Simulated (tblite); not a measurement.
# Geometry relaxation of C$_{3}$H$_{3}$F$_{3}$SSi (part 1 of 4)

The run: geometry relaxation of C$_{3}$H$_{3}$F$_{3}$SSi, SMILES FC(=C=S)[SiH2]C(F)F. Method and program: GFN2-xTB geometry optimisation, gas phase (tblite 0.8.0).

It belongs to a series of runs on one base structure; here: constitutional isomer.

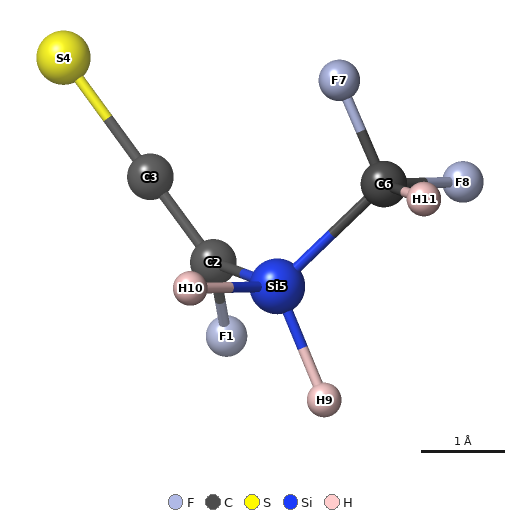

*The input geometry (ball-and-stick view, seen at a tilt; atoms are numbered from 1 in the order of the input).*

Bond lengths as drawn: C–C 1.30 Å, C–F 1.36 to 1.37 Å, C–H 1.09 Å, C–S 1.80 Å, C–Si 1.80 to 1.84 Å and H–Si 1.49 Å.

The input
```
{"job": {"kind": "relax", "xc": "GFN2-xTB", "basis": "xTB"}, "charge": 0, "multiplicity": 1}
F      1.033500    -1.741300     1.648600
C      1.003300    -0.799900     0.664400
C      2.041600    -0.031400     0.508200
S      3.461500     1.046200     0.258300
Si    -0.416100    -0.675300    -0.433800
C     -1.346000     0.898600    -0.248500
F     -0.527900     1.963100    -0.504900
F     -1.753500     1.049300     1.044700
H     -1.316000    -1.840400    -0.216700
H      0.042100    -0.838900    -1.845900
H     -2.217000     0.972600    -0.900600
```

The first line tells a small driver script what to run in tblite; the rest is the geometry in Å.

Run on 1 CPU thread, shared host.

Launch command:
```bash
OMP_NUM_THREADS=1 python <driver script> task.json out
```

What the program printed
```
step      E/eV     max force
  0    -734.65278    6.401
  1    -735.68223    3.592
  2    -735.85613    3.472
  3    -735.93608    1.428
  4    -735.96195    0.435
  5    -735.97785    0.458
  6    -735.98737    0.278
  7    -735.99326    0.244
  8    -735.99751    0.163
  9    -736.00020    0.121
 10    -736.00272    0.175
 11    -736.00543    0.213
 12    -736.00829    0.178
 13    -736.01067    0.122
 14    -736.01215    0.089
 15    -736.01296    0.082
 16    -736.01346    0.062
 17    -736.01381    0.056
 18    -736.01419    0.057
 19    -736.01466    0.072
 20    -736.01510    0.075
 21    -736.01535    0.042
 22    -736.01547    0.027
 23    -736.01558    0.027
 24    -736.01576    0.055
 25    -736.01602    0.074
 26    -736.01631    0.064
 27    -736.01658    0.054
 28    -736.01685    0.056
 29    -736.01714    0.060
 30    -736.01747    0.073
 31    -736.01776    0.057
 32    -736.01804    0.054
 33    -736.01845    0.073
 34    -736.01916    0.105
 35    -736.02017    0.143
 36    -736.02121    0.126
 37    -736.02202    0.061
 38    -736.02257    0.060
 39    -736.02321    0.098
 40    -736.02428    0.152
 41    -736.02548    0.149
 42    -736.02610    0.079
 43    -736.02659    0.123
 44    -736.02695    0.078
 45    -736.02774    0.055
 46    -736.02837    0.076
 47    -736.02913    0.088
 48    -736.02987    0.090
 49    -736.03116    0.094
 50    -736.03341    0.110
 51    -736.03695    0.129
 52    -736.04025    0.148
 53    -736.03814    0.391
 54    -736.04319    0.112
 55    -736.04435    0.108
 56    -736.04898    0.246
 57    -736.05182    0.225
 58    -736.05693    0.132
 59    -736.05905    0.148
 60    -736.06067    0.096
 61    -736.06130    0.183
 62    -736.06278    0.142
 63    -736.06438    0.118
 64    -736.06870    0.217
 65    -736.07159    0.170
 66    -736.07671    0.190
 67    -736.07975    0.581
 68    -736.08808    0.354
 69    -736.09313    0.148
 70    -736.09473    0.312
 71    -736.09829    0.073
 72    -736.09969    0.082
 73    -736.10121    0.090
 74    -736.10165    0.094
 75    -736.10201    0.060
 76    -736.10259    0.102
 77    -736.10297    0.102
 78    -736.10353    0.071
 79    -736.10389    0.044
 80    -736.10409    0.037
 81    -736.10420    0.042
 82    -736.10434    0.050
 83    -736.10446    0.026
 84    -736.10452    0.024
 85    -736.10457    0.025
 86    -736.10462    0.020
 87    -736.10468    0.021
 88    -736.10474    0.021
 89    -736.10481    0.027
 90    -736.10487    0.024
 91    -736.10491    0.011
 92    -736.10493    0.012
 93    -736.10494    0.013
 94    -736.10496    0.019
 95    -736.10501    0.022
 96    -736.10509    0.028
 97    -736.10520    0.030
 98    -736.10529    0.020
 99    -736.10533    0.021
100    -736.10534    0.021
101    -736.10536    0.017
102    -736.10539    0.017
103    -736.10546    0.024
104    -736.10554    0.028
105    -736.10562    0.034
106    -736.10567    0.028
107    -736.10569    0.020
108    -736.10571    0.014
109    -736.10573    0.018
110    -736.10576    0.021
111    -736.10580    0.016
112    -736.10582    0.009
```

Trajectory as extended XYZ (Å, eV, eV/Å), 71 of the 113 frames kept, from step=0 to step=112
```
11
Properties=species:S:1:pos:R:3:forces:R:3 step=0 energy=-734.65278
F     1.0335   -1.7413    1.6486   -0.3170  -0.0730  -0.1680
C     1.0033   -0.7999    0.6644    2.3570   0.0660   1.7330
C     2.0416   -0.0314    0.5082    5.0640   3.8270  -0.8240
S     3.4615    1.0462    0.2583   -5.0820  -3.7800   0.8210
Si   -0.4161   -0.6753   -0.4338   -1.0290  -2.7000  -2.4020
C    -1.3460    0.8986   -0.2485   -0.4650   1.5280   0.4390
F    -0.5279    1.9631   -0.5049   -0.1920   0.0180  -0.0590
F    -1.7535    1.0493    1.0447   -0.1750   0.1110  -0.1190
H    -1.3160   -1.8404   -0.2167    0.1620   0.4180   0.2070
H     0.0421   -0.8389   -1.8459   -0.0930   0.3220   0.3750
H    -2.2170    0.9726   -0.9006   -0.2290   0.2620  -0.0030
11
Properties=species:S:1:pos:R:3:forces:R:3 step=2 energy=-735.85613
F     1.0289   -1.7457    1.6490    0.2420   0.5690  -0.4270
C     1.0985   -0.7546    0.6852   -0.2960  -0.0220  -0.2400
C     2.1361    0.0334    0.5000   -2.4170  -2.3110   0.9330
S     3.3195    0.9424    0.2799    1.9940   1.7070  -0.5050
Si   -0.4278   -0.7457   -0.4862    0.8630   0.0020   0.5100
C    -1.3549    0.9264   -0.2407    0.1360  -0.4790  -0.1300
F    -0.5313    1.9695   -0.5074   -0.0220   0.2070  -0.0320
F    -1.7611    1.0552    1.0454   -0.1480   0.1720   0.0450
H    -1.3171   -1.8342   -0.2080   -0.3340  -0.3450   0.3160
H     0.0412   -0.8287   -1.8429    0.1540   0.1440  -0.5520
H    -2.2266    0.9847   -0.9004   -0.1720   0.3550   0.0820
11
Properties=species:S:1:pos:R:3:forces:R:3 step=3 energy=-735.93608
F     1.0310   -1.7402    1.6448    0.1010   0.3160  -0.2500
C     1.0914   -0.7587    0.6841   -0.8380  -0.5970   0.0520
C     2.1139    0.0127    0.5080    1.2680   0.6430   0.1350
S     3.3419    0.9610    0.2747   -0.7200  -0.4050   0.0210
Si   -0.4205   -0.7440   -0.4809    0.4780  -0.1840   0.1520
C    -1.3536    0.9221   -0.2418    0.1140  -0.2510  -0.0570
F    -0.5315    1.9709   -0.5076   -0.0760   0.1010  -0.0200
F    -1.7621    1.0564    1.0455   -0.1150   0.1330  -0.0250
H    -1.3198   -1.8373   -0.2055   -0.2030  -0.2050   0.2850
H     0.0426   -0.8277   -1.8477    0.1180   0.1470  -0.3810
H    -2.2278    0.9874   -0.8997   -0.1260   0.3020   0.0870
11
Properties=species:S:1:pos:R:3:forces:R:3 step=5 energy=-735.97785
F     1.0354   -1.7305    1.6380    0.0510  -0.0230   0.0710
C     1.0829   -0.7627    0.6816    0.1410   0.1120  -0.0680
C     2.1274    0.0101    0.5199   -0.1860  -0.3350   0.2500
S     3.3278    0.9561    0.2729    0.0580   0.1680  -0.0900
Si   -0.4043   -0.7543   -0.4783   -0.0060  -0.1810  -0.1730
C    -1.3504    0.9144   -0.2437    0.0010  -0.0310  -0.0290
F    -0.5347    1.9744   -0.5083   -0.0790  -0.0410  -0.0020
F    -1.7664    1.0615    1.0439   -0.0270   0.0460  -0.1050
H    -1.3267   -1.8438   -0.1945   -0.0050  -0.0120   0.2070
H     0.0467   -0.8215   -1.8615    0.0510   0.1280  -0.1620
H    -2.2322    0.9991   -0.8959    0.0020   0.1690   0.1020
11
Properties=species:S:1:pos:R:3:forces:R:3 step=6 energy=-735.98737
F     1.0382   -1.7272    1.6367   -0.0040  -0.1120   0.1360
C     1.0837   -0.7616    0.6798    0.0460  -0.0400   0.0090
C     2.1310    0.0031    0.5301   -0.0870  -0.1650   0.1290
S     3.3210    0.9562    0.2705    0.1470   0.2200  -0.0850
Si   -0.3982   -0.7638   -0.4823   -0.1600  -0.0540  -0.2210
C    -1.3492    0.9111   -0.2450   -0.0280   0.0030  -0.0340
F    -0.5378    1.9749   -0.5087   -0.0280  -0.0670  -0.0090
F    -1.7689    1.0646    1.0409    0.0060  -0.0060  -0.0760
H    -1.3297   -1.8466   -0.1852    0.0580   0.0260   0.1730
H     0.0495   -0.8160   -1.8706    0.0300   0.1030  -0.0870
H    -2.2342    1.0078   -0.8921    0.0200   0.0920   0.0650
11
Properties=species:S:1:pos:R:3:forces:R:3 step=8 energy=-735.99751
F     1.0403   -1.7290    1.6419   -0.0800  -0.0890   0.0670
C     1.0848   -0.7653    0.6787   -0.0010  -0.1550   0.0520
C     2.1378   -0.0069    0.5461    0.0680   0.0970  -0.0570
S     3.3151    0.9635    0.2645   -0.0300   0.0460  -0.0100
Si   -0.3984   -0.7755   -0.4967   -0.0790   0.1030  -0.0540
C    -1.3493    0.9070   -0.2484   -0.0390   0.0270  -0.0270
F    -0.5415    1.9725   -0.5100    0.0780  -0.0480  -0.0320
F    -1.7713    1.0673    1.0346    0.0360  -0.0740   0.0190
H    -1.3300   -1.8490   -0.1651    0.0800   0.0240   0.1150
H     0.0543   -0.8042   -1.8860    0.0040   0.0640  -0.0280
H    -2.2364    1.0224   -0.8855   -0.0370   0.0040  -0.0440
11
Properties=species:S:1:pos:R:3:forces:R:3 step=10 energy=-736.00272
F     1.0359   -1.7360    1.6490   -0.0740   0.0120  -0.0480
C     1.0880   -0.7746    0.6800    0.0320  -0.0530  -0.0270
C     2.1405   -0.0091    0.5508   -0.0480   0.0160  -0.0530
S     3.3111    0.9710    0.2608   -0.1290  -0.0440   0.0170
Si   -0.4029   -0.7743   -0.5064    0.1230   0.0590   0.1100
C    -1.3519    0.9071   -0.2519   -0.0150   0.0160  -0.0200
F    -0.5382    1.9677   -0.5128    0.0750  -0.0210  -0.0280
F    -1.7697    1.0634    1.0325    0.0360  -0.0640   0.0290
H    -1.3243   -1.8481   -0.1476    0.0710   0.0260   0.0720
H     0.0567   -0.7940   -1.8950   -0.0180   0.0490   0.0080
H    -2.2398    1.0297   -0.8853   -0.0530   0.0040  -0.0610
11
Properties=species:S:1:pos:R:3:forces:R:3 step=11 energy=-736.00543
F     1.0310   -1.7401    1.6520   -0.0550   0.0440  -0.0820
C     1.0908   -0.7816    0.6802    0.0270   0.0140  -0.0720
C     2.1399   -0.0098    0.5514   -0.1050  -0.0540  -0.0190
S     3.3064    0.9746    0.2592   -0.1310  -0.0470   0.0130
Si   -0.4029   -0.7713   -0.5090    0.1680   0.0000   0.1310
C    -1.3540    0.9079   -0.2544    0.0060  -0.0050  -0.0190
F    -0.5339    1.9642   -0.5151    0.0370  -0.0110  -0.0150
F    -1.7676    1.0591    1.0322    0.0320  -0.0370   0.0050
H    -1.3187   -1.8465   -0.1361    0.0760   0.0400   0.0460
H     0.0573   -0.7870   -1.8993   -0.0310   0.0420   0.0450
H    -2.2431    1.0334   -0.8871   -0.0250   0.0130  -0.0350
11
Properties=species:S:1:pos:R:3:forces:R:3 step=13 energy=-736.01067
F     1.0184   -1.7461    1.6536   -0.0210   0.0260  -0.0650
C     1.0957   -0.7965    0.6773   -0.0290   0.0590  -0.0720
C     2.1350   -0.0138    0.5523   -0.0810  -0.0850   0.0320
S     3.2901    0.9805    0.2560   -0.0580   0.0070  -0.0120
Si   -0.3949   -0.7665   -0.5089    0.0520  -0.0560   0.0280
C    -1.3575    0.9085   -0.2608    0.0530  -0.0500  -0.0130
F    -0.5242    1.9565   -0.5204   -0.0430   0.0050   0.0110
F    -1.7616    1.0490    1.0311    0.0200   0.0200  -0.0490
H    -1.3025   -1.8407   -0.1097    0.0790   0.0450   0.0050
H     0.0568   -0.7703   -1.9049   -0.0370   0.0200   0.1000
H    -2.2501    1.0421   -0.8916    0.0650   0.0110   0.0350
11
Properties=species:S:1:pos:R:3:forces:R:3 step=14 energy=-736.01215
F     1.0141   -1.7468    1.6519   -0.0190  -0.0080  -0.0330
C     1.0958   -0.7999    0.6749   -0.0430   0.0290  -0.0260
C     2.1326   -0.0161    0.5530   -0.0190  -0.0360   0.0240
S     3.2832    0.9817    0.2550   -0.0250   0.0280  -0.0180
Si   -0.3906   -0.7665   -0.5077   -0.0360  -0.0290  -0.0300
C    -1.3571    0.9074   -0.2629    0.0560  -0.0440  -0.0050
F    -0.5223    1.9546   -0.5217   -0.0440   0.0110   0.0110
F    -1.7594    1.0465    1.0297    0.0160   0.0260  -0.0450
H    -1.2960   -1.8381   -0.1020    0.0580   0.0180   0.0040
H     0.0558   -0.7650   -1.9041   -0.0240   0.0090   0.0790
H    -2.2507    1.0449   -0.8922    0.0800  -0.0050   0.0390
11
Properties=species:S:1:pos:R:3:forces:R:3 step=16 energy=-736.01346
F     1.0098   -1.7478    1.6489   -0.0250  -0.0340  -0.0120
C     1.0937   -0.8014    0.6723   -0.0240  -0.0030   0.0280
C     2.1307   -0.0190    0.5546    0.0280   0.0220  -0.0030
S     3.2761    0.9838    0.2534   -0.0170   0.0270  -0.0130
Si   -0.3892   -0.7675   -0.5080   -0.0560   0.0150  -0.0210
C    -1.3541    0.9047   -0.2646    0.0290   0.0090   0.0120
F    -0.5226    1.9539   -0.5223    0.0020   0.0230  -0.0020
F    -1.7570    1.0459    1.0269    0.0100   0.0120   0.0030
H    -1.2887   -1.8359   -0.0957    0.0040  -0.0410   0.0160
H     0.0540   -0.7606   -1.9004    0.0040  -0.0020  -0.0070
H    -2.2474    1.0465   -0.8911    0.0450  -0.0290   0.0000
11
Properties=species:S:1:pos:R:3:forces:R:3 step=18 energy=-736.01419
F     1.0055   -1.7510    1.6465   -0.0180  -0.0200  -0.0220
C     1.0916   -0.8017    0.6724    0.0030   0.0130   0.0220
C     2.1301   -0.0201    0.5555   -0.0080   0.0070  -0.0050
S     3.2712    0.9873    0.2514   -0.0270   0.0110  -0.0070
Si   -0.3919   -0.7671   -0.5094    0.0200  -0.0040   0.0280
C    -1.3505    0.9042   -0.2647    0.0020   0.0430   0.0170
F    -0.5224    1.9551   -0.5229    0.0320   0.0270  -0.0060
F    -1.7548    1.0463    1.0256    0.0070   0.0080   0.0340
H    -1.2841   -1.8376   -0.0907   -0.0210  -0.0510   0.0130
H     0.0534   -0.7581   -1.8991    0.0090  -0.0070  -0.0450
H    -2.2425    1.0454   -0.8907   -0.0010  -0.0270  -0.0300
11
Properties=species:S:1:pos:R:3:forces:R:3 step=19 energy=-736.01466
F     1.0018   -1.7540    1.6442   -0.0070  -0.0120  -0.0230
C     1.0901   -0.8016    0.6732    0.0120   0.0200   0.0120
C     2.1293   -0.0207    0.5559   -0.0300  -0.0070   0.0010
S     3.2669    0.9903    0.2497   -0.0290   0.0070  -0.0050
Si   -0.3936   -0.7668   -0.5096    0.0560  -0.0240   0.0380
C    -1.3478    0.9050   -0.2643   -0.0080   0.0440   0.0140
F    -0.5213    1.9568   -0.5235    0.0360   0.0220  -0.0020
F    -1.7529    1.0468    1.0256    0.0060   0.0140   0.0360
H    -1.2813   -1.8402   -0.0867   -0.0200  -0.0350   0.0030
H     0.0531   -0.7565   -1.8993    0.0030  -0.0110  -0.0410
H    -2.2389    1.0437   -0.8912   -0.0200  -0.0160  -0.0340
11
Properties=species:S:1:pos:R:3:forces:R:3 step=21 energy=-736.01535
F     0.9959   -1.7593    1.6391    0.0140  -0.0130  -0.0030
C     1.0877   -0.8006    0.6753    0.0050   0.0000   0.0050
C     2.1273   -0.0213    0.5566   -0.0240  -0.0030   0.0110
S     3.2588    0.9952    0.2469   -0.0180   0.0120  -0.0050
Si   -0.3938   -0.7679   -0.5086    0.0360  -0.0210   0.0050
C    -1.3436    0.9079   -0.2629   -0.0080   0.0040  -0.0010
F    -0.5183    1.9605   -0.5241    0.0140  -0.0060   0.0110
F    -1.7497    1.0488    1.0271    0.0080   0.0270   0.0060
H    -1.2777   -1.8458   -0.0812    0.0010   0.0090  -0.0170
H     0.0525   -0.7550   -1.9007   -0.0120  -0.0180  -0.0030
H    -2.2338    1.0401   -0.8934   -0.0160   0.0090  -0.0070
11
Properties=species:S:1:pos:R:3:forces:R:3 step=22 energy=-736.01547
F     0.9957   -1.7601    1.6383    0.0160  -0.0170   0.0050
C     1.0874   -0.8004    0.6758    0.0000  -0.0110   0.0080
C     2.1267   -0.0213    0.5569   -0.0090   0.0070   0.0100
S     3.2574    0.9959    0.2465   -0.0150   0.0150  -0.0050
Si   -0.3928   -0.7686   -0.5082    0.0070  -0.0040  -0.0080
C    -1.3433    0.9086   -0.2627   -0.0020  -0.0090  -0.0040
F    -0.5175    1.9611   -0.5239    0.0060  -0.0140   0.0100
F    -1.7492    1.0499    1.0276    0.0090   0.0250  -0.0060
H    -1.2776   -1.8466   -0.0812    0.0070   0.0150  -0.0190
H     0.0522   -0.7555   -1.9011   -0.0120  -0.0190   0.0040
H    -2.2336    1.0397   -0.8939   -0.0050   0.0120   0.0040
11
Properties=species:S:1:pos:R:3:forces:R:3 step=24 energy=-736.01576
F     0.9963   -1.7633    1.6370    0.0180  -0.0190   0.0120
C     1.0870   -0.8009    0.6776   -0.0050  -0.0260   0.0110
C     2.1249   -0.0206    0.5584    0.0160   0.0220   0.0070
S     3.2530    0.9987    0.2451   -0.0170   0.0140  -0.0020
Si   -0.3905   -0.7702   -0.5081   -0.0410   0.0340  -0.0130
C    -1.3427    0.9091   -0.2624    0.0100  -0.0180  -0.0030
F    -0.5154    1.9610   -0.5228   -0.0010  -0.0210  -0.0050
F    -1.7475    1.0538    1.0282    0.0030   0.0080  -0.0190
H    -1.2769   -1.8471   -0.0825    0.0050   0.0090  -0.0150
H     0.0507   -0.7579   -1.9020   -0.0060  -0.0170   0.0040
H    -2.2334    1.0400   -0.8945    0.0190   0.0130   0.0220
```

Run time: the GFN2-xTB geometry optimisation behind this (11 atoms in its input) took 1.3 s on one thread of Arm Neoverse N1, with a peak memory of 0.18 GiB. The machine was shared, so the time is rough.
